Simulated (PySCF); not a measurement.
```xyz
12

B    -1.0207    2.1196    0.2556
C    -0.5822    0.6988    0.5324
C    -1.2613   -0.3624    1.0390
O    -0.4441   -1.4324    1.0998
Si    0.8896   -0.5020    0.4591
C     1.4062   -1.2069   -1.1636
C     1.7313   -1.6433   -2.2356
H    -2.1311    2.4272    0.4702
H    -0.2626    2.9058   -0.1665
H    -2.2772   -0.4837    1.3846
H     1.9349   -0.4884    1.4690
H     2.0184   -2.0330   -3.1701
```

Geometry: GFN2-xTB.

Method: PBE0/pcSseg-1, SCF density, gas phase, non-relativistic (PySCF 2.14.0).

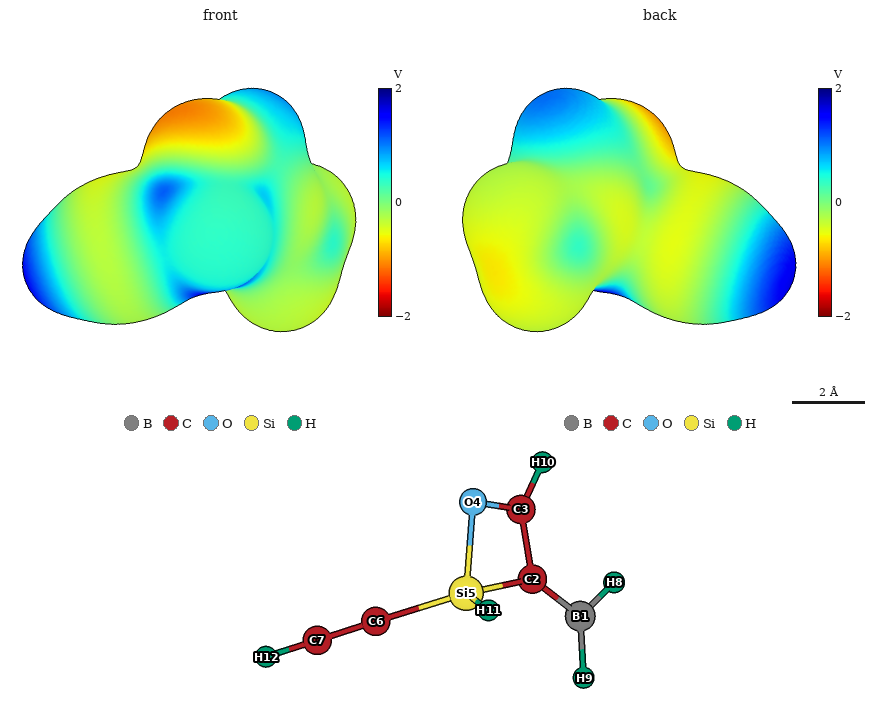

C₄H₅BOSi. The electrostatic potential painted on the density surface at 0.001 e/bohr³, seen from the front and from behind; red is negative and blue positive. The bare structure is drawn below in the same view.

> Which sites attract a positive test charge, and which a negative one?

A positive charge is drawn to the negative regions and a negative charge to the positive ones. The most negative region (about −1.1 V, or −25 kcal/mol for a unit charge) lies over O4, the most positive (about +1.6 V, or +37 kcal/mol for a unit charge) over Si5 and H12. O4 is a likely acceptor of a hydrogen bond.

> What dipole moment does the calculation give?

Its dipole moment is 1.68 D.

Cost: the PBE0/pcSseg-1 NMR shielding run behind this (12 atoms in its input) needed 24 s on one thread of Arm Neoverse V1, with a peak memory of 0.71 GiB. The host was shared, so the time is rough.
